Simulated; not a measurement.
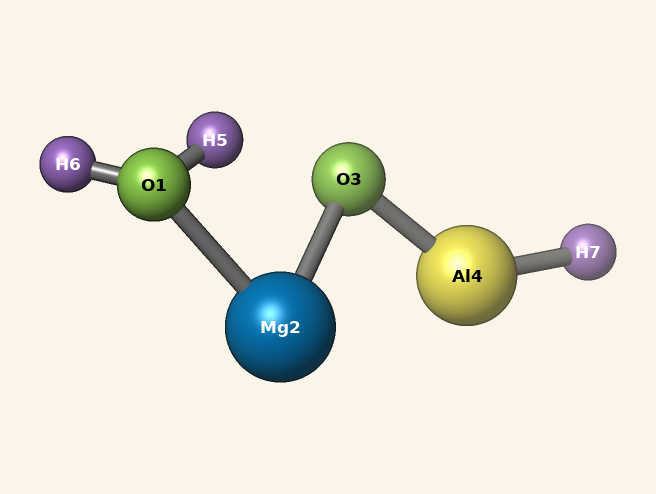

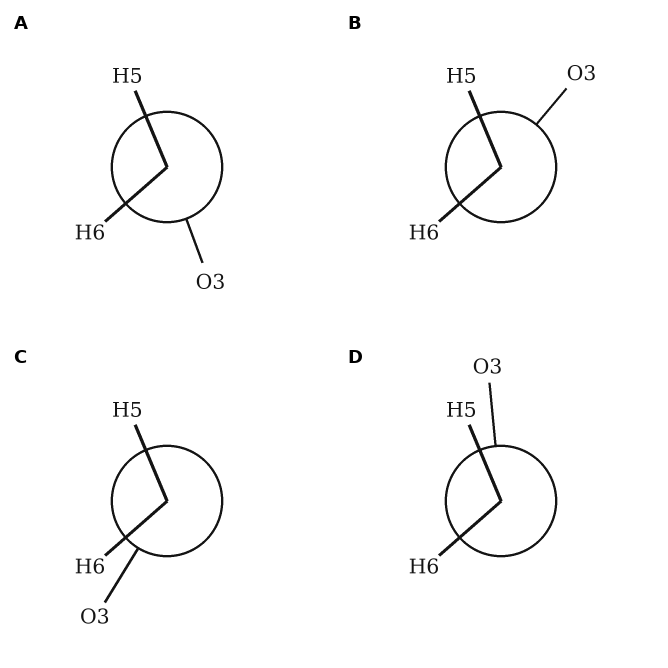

Distant atoms are faded towards the background colour. Bonds that would overlap in a projection are set slightly apart. Computed geometry: PBE0-D4/def2-TZVP optimisation. No frequency run is at hand to confirm it as a minimum.

Q: Which Newman projection shows the view along O1–Mg2, with O1 in front?

A: D. The torsion angle H5–O1–Mg2–O3 is 3°, synperiplanar (eclipsed).

The PBE0-D4/def2-TZVP run behind this (7 atoms in its input) took 2.5 min (wall time) on 2 threads of Arm Neoverse V1. The host was shared, and the program was a development build.
